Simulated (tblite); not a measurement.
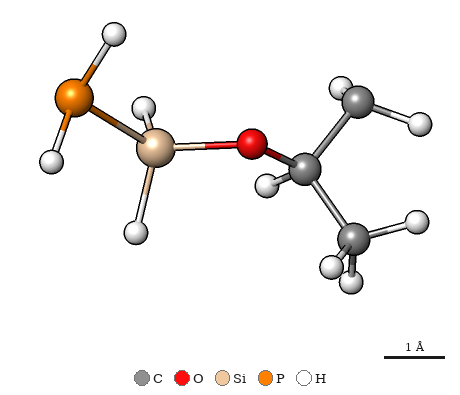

Starting structure of C3H10OPSi (multiplicity 2). Style: ball-and-stick. Shown at a tilt.

Method: GFN2-xTB geometry optimisation, gas phase in tblite.

```xyz
16

C    -1.1466   -1.0880    1.5625
C    -0.8204   -0.0553    0.4879
C    -1.5518    1.2178    0.7497
O     0.5416    0.0942    0.3074
Si    1.0844   -0.4225   -1.2135
P     3.2774   -0.3262   -1.4041
H    -1.8848   -0.6184    2.2457
H    -1.6005   -1.9736    1.0666
H    -1.1883   -0.4985   -0.4719
H    -2.4540    1.2099    0.0680
H    -1.9703    1.2124    1.7725
H    -0.9262    2.0999    0.5524
H     0.5007    0.4984   -2.2117
H     0.6170   -1.7796   -1.5288
H     3.6160    1.0016   -1.8965
H     3.8984   -0.5633   -0.0977
```

> What does the optimiser find from here?

The atom that moves furthest after the best rigid fit is H16 (1.48 Å). By element the largest moves are H 1.48 Å, P 0.91 Å, O 0.50 Å, C 0.38 Å, Si 0.21 Å. Near-neighbour distances that change, for instance: O4–Si5 1.696 → 1.608 Å, P6–H16 1.466 → 1.383 Å, P6–H15 1.456 → 1.382 Å, C1–C2 1.526 → 1.471 Å. Bond angles that change, for instance: H15–P6–H16 110.5° → 92.4°, C2–O4–Si5 113.6° → 128.9°, Si5–P6–H15 107.5° → 93.3°. Among other motions, groups turn about C2–C3 by about 50°, C2–O4 by about 25°. The energy falls by 37.9 kcal/mol in 138 geometry steps.

The structure at the end:

```xyz
16

C    -1.4508   -1.1655    1.4375
C    -1.1273   -0.2322    0.3475
C    -1.5031    1.2080    0.6726
O     0.2903   -0.3021    0.1274
Si    1.1010   -0.2192   -1.2585
P     3.1852   -0.5042   -0.5141
H    -1.4103   -0.8303    2.4560
H    -1.4711   -2.2205    1.2447
H    -1.6162   -0.5471   -0.5846
H    -2.5719    1.2791    0.8553
H    -0.9653    1.5332    1.5595
H    -1.2377    1.8581   -0.1569
H     0.8642    1.0396   -1.9837
H     0.7464   -1.3059   -2.1806
H     3.7340   -0.4151   -1.7797
H     3.4252    0.8327   -0.2539
```

The end point in the same view:

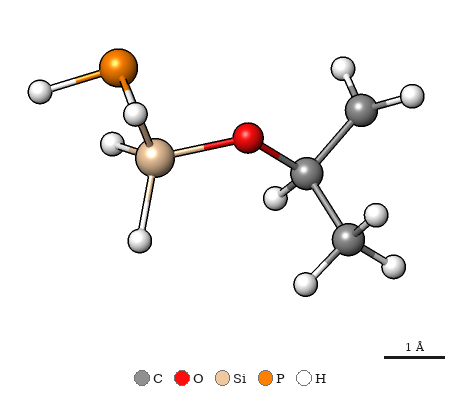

The GFN2-xTB geometry optimisation behind this (16 atoms in its input) needed 0.76 s on one thread of Arm Neoverse V2, with a peak memory of 0.17 GiB. The host was shared, so the time is rough.
